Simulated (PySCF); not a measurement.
C5H6OSi (SMILES C#C[SiH2]C(=C)C=O)

Input

```
{"job": {"kind": "nmr", "xc": "PBE0", "basis": "pcSseg-1"}, "charge": 0, "multiplicity": 1}
C      2.935186    -1.003262    -0.350244
C      2.069471    -0.230250    -0.036261
Si     0.751596     0.977858     0.451534
C     -0.886644     0.031859     0.261820
C     -1.041249    -1.229292    -0.137258
C     -2.042701     0.848582     0.610992
O     -1.946094     1.994624     0.978295
H      3.691909    -1.681104    -0.626268
H      0.771685     2.112150    -0.473240
H      0.939067     1.354757     1.853327
H     -2.017522    -1.688550    -0.215558
H     -0.196270    -1.845256    -0.398154
H     -3.032822     0.358371     0.520184
```

Command:

```sh
OMP_NUM_THREADS=1 python probes_run.py task.json out
```

Geometry: GFN2-xTB.

Method: PySCF 2.14.0, PBE0/pcSseg-1, SCF density, gas phase, non-relativistic.

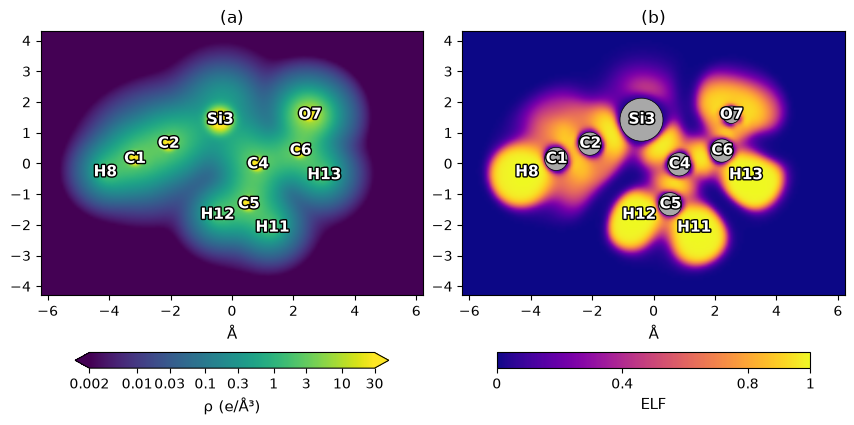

Figure 1. (a) electron density; (b) electron localisation function on the plane of atoms C2, Si3 and C4. Grey discs cover the atomic cores in the ELF map.

> Read the bonding off the picture.

- The plane passes through C, Si, O and H nuclei.
- C–C (1.20 Å): ρ at the midpoint is about 2.8 e/Å³; the ELF peaks at about 0.85 between the atoms (a short, multiple covalent bond).
- C–O (1.21 Å): ρ is about 3.3 e/Å³ halfway; the ELF peaks at about 0.85 between the atoms (a short, multiple covalent bond).
- C–Si (1.85 Å): the density is about 0.92 e/Å³ at the midpoint; the ELF peaks at about 0.95 between the atoms; a shared electron pair.
- C–H (1.05 Å): ρ is about 2.1 e/Å³ halfway; the ELF climbs to about 1 towards the hydrogen, as it does in any bond to H; a covalent bond by its length.
- C–C (1.33 Å): the density is about 2.3 e/Å³ at the midpoint; the ELF peaks at about 0.95 between the atoms (a multiple bond).
- The ELF also peaks beside O7, away from the bonds: lone-pair regions.

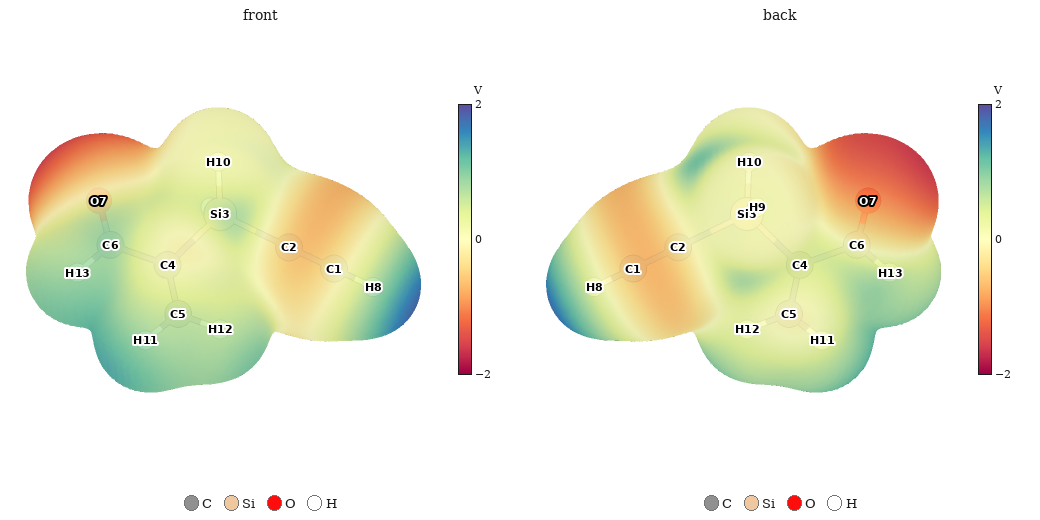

Figure 2. The electrostatic potential painted on the density surface at 0.002 e/bohr³, seen from the front and from behind; red is negative and blue positive.

> Where is the surface potential most negative and most positive?

The most negative region (about −1.6 V) lies over O7, the most positive (about +1.7 V) over H8. O7 is a likely acceptor of a hydrogen bond.

> What dipole moment does the calculation give?

Its dipole moment is 3.29 D.

Time and hardware: the PBE0/pcSseg-1 NMR shielding run behind this (13 atoms in its input) took 73 s of wall time on one thread of Intel Xeon at 2.5 GHz, with a peak memory of 0.72 GiB. The host was shared, so the time is rough.
